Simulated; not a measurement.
# Phonon sideband

A model of a colour centre with displaced harmonic modes; the modes are chosen for illustration and stand for no material. The left panel shows two vibrations and how strongly an electronic transition excites each, the right one the spectrum that follows at 600 K. The transition without any vibration lies at 3.687 eV (dashed).

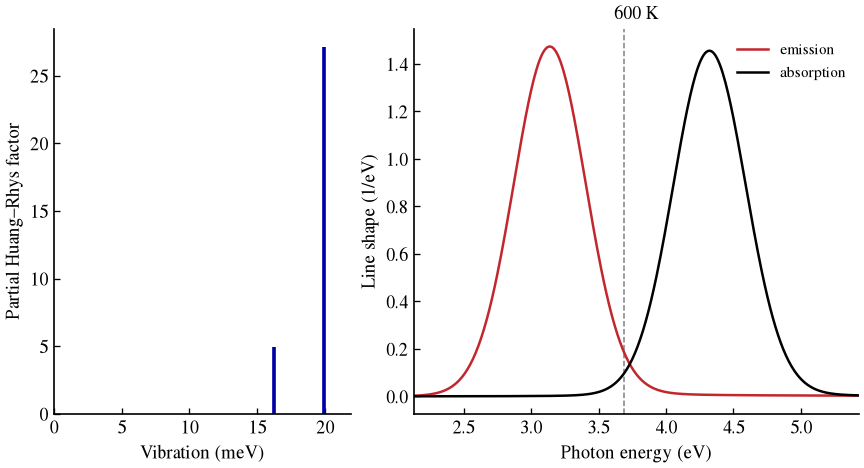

The Huang–Rhys factors add up to 32.07, the mean number of quanta that the transition leaves behind at low temperature. The mode at 19.9 meV carries the largest part of the relaxation energy, which is 0.62 eV in all. At absolute zero the zero-phonon line has a share exp(−32.07) = 1.2 × 10⁻¹⁴ of the line shape, before the factor of the photon energy that emission and absorption add, so the spectrum is all sideband. Emission peaks at 3.140 eV and absorption at 4.320 eV, on either side of the zero-phonon line.

Unless a measurement is named, the values are calculated.

Run time: 0.43 s on 1 thread of Arm Neoverse N1, shared host (sum-sidebands (post-processing)).
